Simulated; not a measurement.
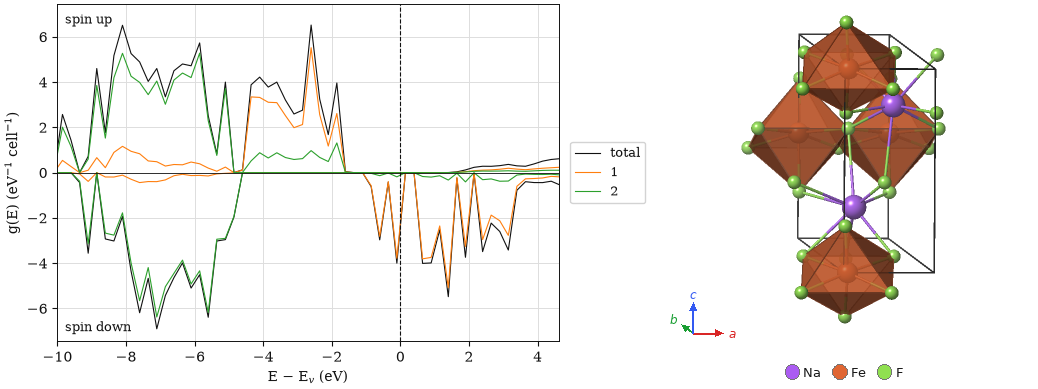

Density of states, beside the structure. Energies are counted from the top of the valence band. The partial curves are projected on Löwdin-orthogonalised atomic shells. Spin-down states are drawn negative.

Structure: NaFeF₃, space group P1, 10 atoms in the cell.

Computed with an electronic-structure code: DFT with r2SCAN, PAW plane waves, spin-polarised, 6×4×3 k mesh, 500 eV cutoff.

### Assign each number in the legend. The candidates: F, Fe.

1 is Fe; 2 is F.

### Is there a gap at the Fermi level, and how wide?

There is a gap; over the k points computed it is 0.62 eV.

Gaps of Fe, Co and Ni magnets come out somewhat low on these PAW datasets. This magnetic state lies 4 meV an atom above the lowest one found. The cell is at 8 GPa in this functional.

Cost: the run behind this (10 atoms in its input) took 2.2 min on 2 threads (processor not recorded). The program was a development build.
